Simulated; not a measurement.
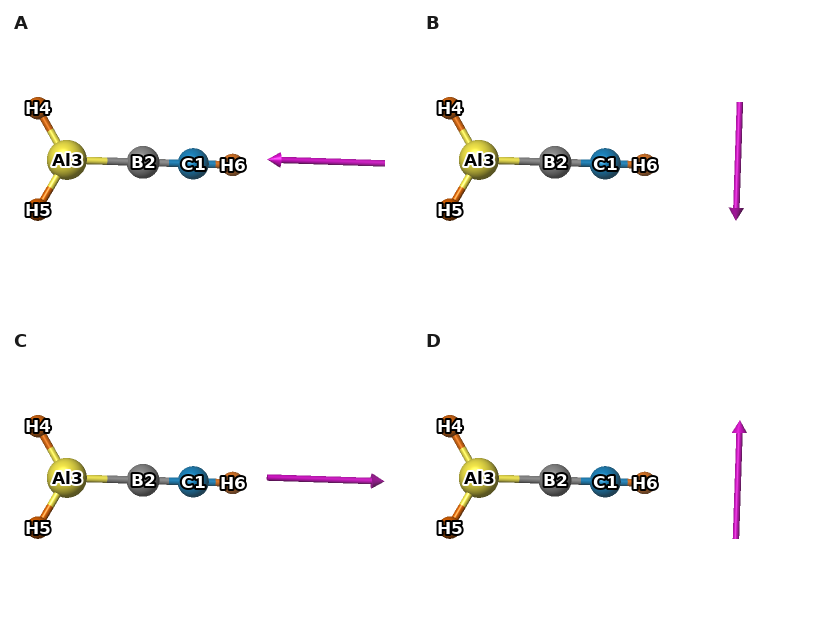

The same molecule four times, each with an arrow. State: neutral, doublet. Computed geometry: PBE0-D4/def2-TZVP optimisation. No frequency run is at hand to confirm it as a minimum. Method: UKS PBE0-D4/def2-TZVP.

Which arrow points along the dipole moment, from the negative to the positive end?

C. The dipole moment is 0.58 D; it points from the side of H4, H5 to the side of H6 (the outermost atoms at the two ends).

The PBE0-D4/def2-TZVP run behind this (6 atoms in its input) took 22 s (wall time) on 2 threads of Arm Neoverse V2. The host was shared with other jobs. The program was a development build.
